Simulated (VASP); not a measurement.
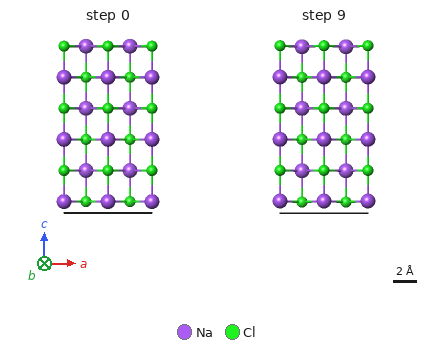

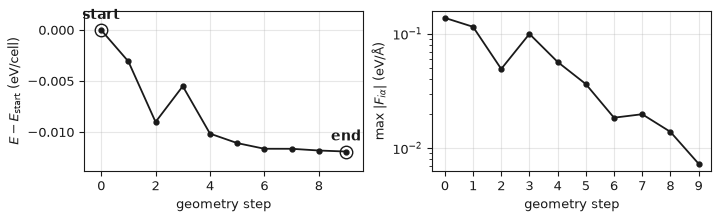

First and last geometry of a relaxation of a slab of composition NaCl, with the history of the run. Style: ball-and-stick. Shown: the 2 × 2 repeat of the cell, outlined in the plane, without the vacuum, along the b axis.

The run lets the atoms move in a fixed cell.

Theory: VASP 6.6.1, Kohn-Sham DFT of a periodic cell, LDA, VASP PAW LDA potentials, recommended.

The input:
```
SYSTEM = NaCl
  PREC = Accurate
  ENCUT = 520
  EDIFF = 1E-6
  ISMEAR = 0
  SIGMA = 0.03
  LREAL = .False.
  LASPH = .True.
  NELM = 120
  ALGO = Fast
  ISIF = 2
  LWAVE = .False.
  LCHARG = .False.
  LDIPOL = .True.
  IDIPOL = 3
  DIPOL = 0.5 0.5 0.500
  GGA = CA
  IBRION = 2
  NSW = 90
  EDIFFG = -0.01
  KPAR = 4
```

Command:
```bash
cat potpaw_LDA.64/Na_pv/POTCAR potpaw_LDA.64/Cl/POTCAR > POTCAR
mpirun -np 4 vasp_std > vasp.out
```

> Did the run converge, and what did it change?

It converged. Over 9 geometry steps the energy falls by 11.9 meV per cell of the calculation. Largest force component: 0.14 eV/Å at the start, 0.0073 eV/Å at the end. The largest moves relative to the layer's centre, 0.048 Å, are those of Na atoms. By element the largest moves are Na 0.048 Å, Cl 0.040 Å. The cell stays as it was. Near-neighbour distances that change, for instance: Cl–Na 2.733 → 2.695 Å, Cl–Na 2.733 → 2.752 Å. Bond angles that change, for instance: Cl–Na–Cl 180.0° → 176.3°, Na–Cl–Na 180.0° → 176.3°.

Run time: the LDA relaxation behind this (12 atoms in its input) took 10 min on 4 MPI ranks of Intel Xeon Platinum 8259CL (Skylake/Cascade Lake). The host was shared with other jobs.
